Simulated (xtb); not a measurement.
# Frequency calculation of C$_{2}$H$_{6}$AlBrF (charge −1) (part 1 of 2)

- system: C$_{2}$H$_{6}$AlBrF, charge −1, SMILES FC[CH2][AlH2-][Br]
- method: GFN2-xTB (xtb 6.7.1)

The geometry was optimised with GFN2-xTB.

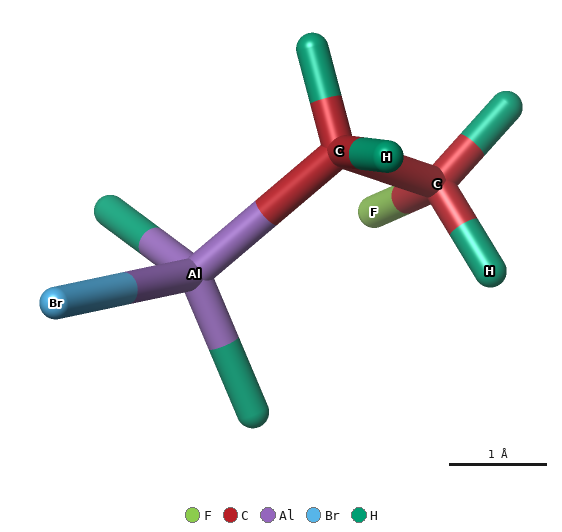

The input geometry (stick view, seen at an oblique angle). Sticks mark near contacts. Bond lengths as drawn: Al–Br 2.31 Å, Al–C 2.07 Å, Al–H 1.59 Å, C–C 1.51 Å, C–F 1.39 Å and C–H 1.10 Å.

Input (input.xyz):
```
11

F     -0.29542600    -1.69983000     0.36246500
C     -0.38170200    -0.58832800     1.19854700
C      0.41731600     0.54675900     0.60149200
Al     0.06675100     0.15567900    -1.39843500
Br     0.50854600     2.07815000    -2.60637900
H     -0.04675200    -0.94496000     2.18688000
H     -1.44835100    -0.34551700     1.24788800
H      1.47601700     0.40336400     0.87478600
H      0.10738900     1.47340700     1.10529000
H      1.07822500    -0.93442600    -1.94938300
H     -1.48202200    -0.14431800    -1.62314000
```

File xcontrol:
```
$chrg -1
$spin 0
$hess
   step=0.05
$end
```

Run on 1 thread of Intel Xeon @ 2.50GHz (Skylake/Cascade Lake), 16 GiB of memory available, shared host.

Launch command:
```bash
xtb input.xyz -I xcontrol --gfn 2 --hess | tee input.out
```

The program's output:
```
* xtb version 6.7.1
   ID    Z sym.   atoms
    1    9 F      1
    2    6 C      2, 3
    3   13 Al     4
    4   35 Br     5
    5    1 H      6-11

           -------------------------------------------------
          |                Calculation Setup                |
           -------------------------------------------------

          program call               : xtb input.xyz -I xcontrol --gfn 2 --hess
          coordinate file            : input.xyz
          omp threads                :                     1

           -------------------------------------------------
          |                 G F N 2 - x T B                 |
           -------------------------------------------------

      * Hamiltonian:
        H0-scaling (s, p, d)           1.850000    2.230000    2.230000
        zeta-weighting                 0.500000
      * Dispersion:
        s8                             2.700000
        a1                             0.520000
        a2                             5.000000
        s9                             5.000000
      * Repulsion:
        kExp                           1.500000    1.000000
        rExp                           1.000000
      * Coulomb:
        alpha                          2.000000
        third order                    shell-resolved
        anisotropic                    true
        a3                             3.000000
        a5                             4.000000
        cn-shift                       1.200000
        cn-exp                         4.000000
        max-rad                        5.000000

          ...................................................
          :                      SETUP                      :
          :.................................................:
          :  # basis functions                  38          :
          :  # atomic orbitals                  36          :
          :  # shells                           18          :
          :  # electrons                        32          :
          :  max. iterations                   250          :
          :  Hamiltonian                  GFN2-xTB          :
          :  restarted?                      false          :
          :  GBSA solvation                  false          :
          :  PC potential                    false          :
          :  electronic temp.          300.0000000     K    :
          :  accuracy                    1.0000000          :
          :  -> integral cutoff          0.2500000E+02      :
          :  -> integral neglect         0.1000000E-07      :
          :  -> SCF convergence          0.1000000E-05 Eh   :
          :  -> wf. convergence          0.1000000E-03 e    :
          :  Broyden damping             0.4000000          :
          :  net charge                         -1          :
          :  unpaired electrons                  0          :
          ...................................................

 iter      E             dE          RMSdq      gap      omega  full diag
   1    -17.5394470 -0.175394E+02  0.735E+00    5.16       0.0  T
   2    -17.6345154 -0.950684E-01  0.768E+00    6.05       1.0  T
   3    -17.6476395 -0.131241E-01  0.625E+00    6.18       1.0  T
   4    -17.6595807 -0.119412E-01  0.305E+00    6.86       1.0  T
   5    -17.6615060 -0.192531E-02  0.116E+00    6.93       1.0  T
   6    -17.6631977 -0.169167E-02  0.774E-01    6.81       1.0  T
   7    -17.6633144 -0.116752E-03  0.576E-01    6.81       1.0  T
   8    -17.6635655 -0.251012E-03  0.397E-01    6.80       1.0  T
   9    -17.6637477 -0.182228E-03  0.111E-01    6.85       1.0  T
  10    -17.6637463  0.142780E-05  0.619E-02    6.84       1.0  T
  11    -17.6637542 -0.792820E-05  0.177E-02    6.85       1.7  T
  12    -17.6637552 -0.105211E-05  0.391E-03    6.85       7.7  T
  13    -17.6637553 -0.490789E-07  0.118E-03    6.85      25.5  T
  14    -17.6637553 -0.320547E-09  0.670E-04    6.85      45.0  T
  15    -17.6637553 -0.567510E-09  0.387E-04    6.85      77.9  T

   *** convergence criteria satisfied after 15 iterations ***

         #    Occupation            Energy/Eh            Energy/eV
      -------------------------------------------------------------
         1        2.0000           -0.6749395             -18.3660
       ...           ...                  ...                  ...
        10        2.0000           -0.3119540              -8.4887
        11        2.0000           -0.3034477              -8.2572
        12        2.0000           -0.2413993              -6.5688
        13        2.0000           -0.2410825              -6.5602
        14        2.0000           -0.2354473              -6.4068
        15        2.0000           -0.2309653              -6.2849
        16        2.0000           -0.2182465              -5.9388 (HOMO)
        17                          0.0334018               0.9089 (LUMO)
        18                          0.0498801               1.3573
        19                          0.0897230               2.4415
        20                          0.1248828               3.3982
        21                          0.1268237               3.4510
       ...                                ...                  ...
        36                          1.7507854              47.6413
      -------------------------------------------------------------
                  HL-Gap            0.2516483 Eh            6.8477 eV
             Fermi-level           -0.0924224 Eh           -2.5149 eV

 SCC (total)                   0 d,  0 h,  0 min,  0.011 sec
 SCC setup                      ...        0 min,  0.000 sec (  0.797%)
 Dispersion                     ...        0 min,  0.000 sec (  0.406%)
 classical contributions        ...        0 min,  0.000 sec (  0.150%)
 integral evaluation            ...        0 min,  0.001 sec ( 13.074%)
 iterations                     ...        0 min,  0.006 sec ( 57.063%)
 molecular gradient             ...        0 min,  0.003 sec ( 27.637%)
 printout                       ...        0 min,  0.000 sec (  0.773%)

         :::::::::::::::::::::::::::::::::::::::::::::::::::::
         ::                     SUMMARY                     ::
         :::::::::::::::::::::::::::::::::::::::::::::::::::::
         :: total energy             -17.556206779508 Eh    ::
         :: gradient norm              0.000033515651 Eh/a0 ::
         :: HOMO-LUMO gap              6.847697760635 eV    ::
         ::.................................................::
         :: SCC energy               -17.663746666257 Eh    ::
         :: -> isotropic ES            0.148495919474 Eh    ::
         :: -> anisotropic ES         -0.008928192990 Eh    ::
         :: -> anisotropic XC         -0.027077668936 Eh    ::
         :: -> dispersion             -0.009003358024 Eh    ::
         :: repulsion energy           0.107539886749 Eh    ::
         :: add. restraining           0.000000000000 Eh    ::
         :: total charge              -1.000000000000 e     ::
         :::::::::::::::::::::::::::::::::::::::::::::::::::::

           -------------------------------------------------
          |                Numerical Hessian                |
           -------------------------------------------------
step length          :   0.05000
SCC accuracy         :   0.30000
Hessian scale factor :   1.00000
frozen atoms in %    :   0.00000    0
RMS gradient         :   0.00003
estimated CPU  time      0.01 min

writing file <hessian>.

 projected vibrational frequencies (cm⁻¹)
eigval :       -0.00    -0.00    -0.00    -0.00     0.00     0.00
eigval :       68.24    81.57   104.97   125.31   314.31   362.11
eigval :      424.19   516.40   580.20   603.66   712.69   756.70
eigval :      886.54   915.20  1046.10  1138.61  1181.49  1268.51
eigval :     1327.50  1465.22  1493.39  1534.02  1578.34  2822.38
eigval :     2842.41  2880.35  2939.15
           -------------------------------------------------
          |                Property Printout                |
           -------------------------------------------------

    * Orbital Energies and Occupations

         #    Occupation            Energy/Eh            Energy/eV
      -------------------------------------------------------------
         1        2.0000           -0.6749402             -18.3661
       ...           ...                  ...                  ...
         4        2.0000           -0.4358269             -11.8595
         5        2.0000           -0.4102509             -11.1635
         6        2.0000           -0.4094545             -11.1418
         7        2.0000           -0.3712220             -10.1015
         8        2.0000           -0.3364222              -9.1545
         9        2.0000           -0.3295451              -8.9674
        10        2.0000           -0.3119540              -8.4887
        11        2.0000           -0.3034476              -8.2572
        12        2.0000           -0.2413986              -6.5688
        13        2.0000           -0.2410817              -6.5602
        14        2.0000           -0.2354463              -6.4068
        15        2.0000           -0.2309645              -6.2849
        16        2.0000           -0.2182461              -5.9388 (HOMO)
        17                          0.0334033               0.9089 (LUMO)
        18                          0.0498824               1.3574
        19                          0.0897243               2.4415
        20                          0.1248845               3.3983
        21                          0.1268255               3.4511
        22                          0.1656413               4.5073
        23                          0.1862805               5.0689
        24                          0.2326127               6.3297
        25                          0.2339795               6.3669
        26                          0.2581682               7.0251
        27                          0.2698119               7.3420
       ...                                ...                  ...
        36                          1.7507870              47.6413
      -------------------------------------------------------------
                  HL-Gap            0.2516494 Eh            6.8477 eV
             Fermi-level           -0.0924214 Eh           -2.5149 eV
```
